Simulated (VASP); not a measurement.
# Ag(110), layer by layer

A slab of 9 layers with Ag(110) faces, relaxed. A PBEsol calculation by VASP (a plane-wave cutoff of 320 eV and 8 × 10 × 1 k-points). The curves give the density of states an atom of a layer. Energies come in steps of 0.2 eV.

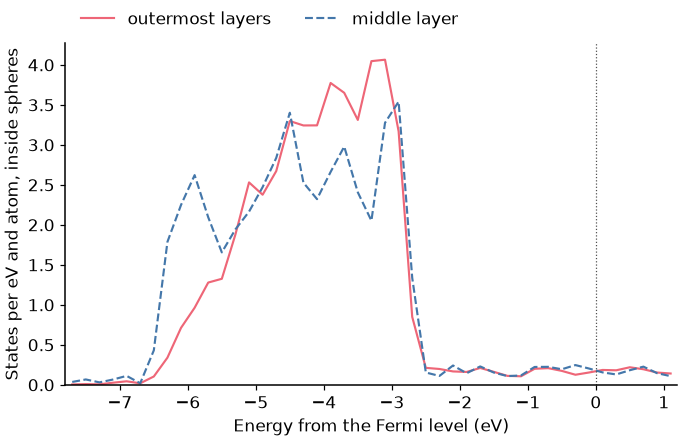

The filled d band is narrower in the outermost layers, with a standard deviation of 0.9 eV against 1.1 eV in the middle. That is what one expects of atoms with fewer neighbours to share electrons with. The centre of the filled d band lies 0.3 eV higher in the outermost layers. Spin–orbit coupling isn't included.

Cost of the run (VASP, SCF, PBEsol, Ag, 9 atoms, k-mesh 8×10×1, cutoff 320 eV): 63 s of wall time on 4 MPI ranks of AMD EPYC 9R14 (Zen 4), shared host.
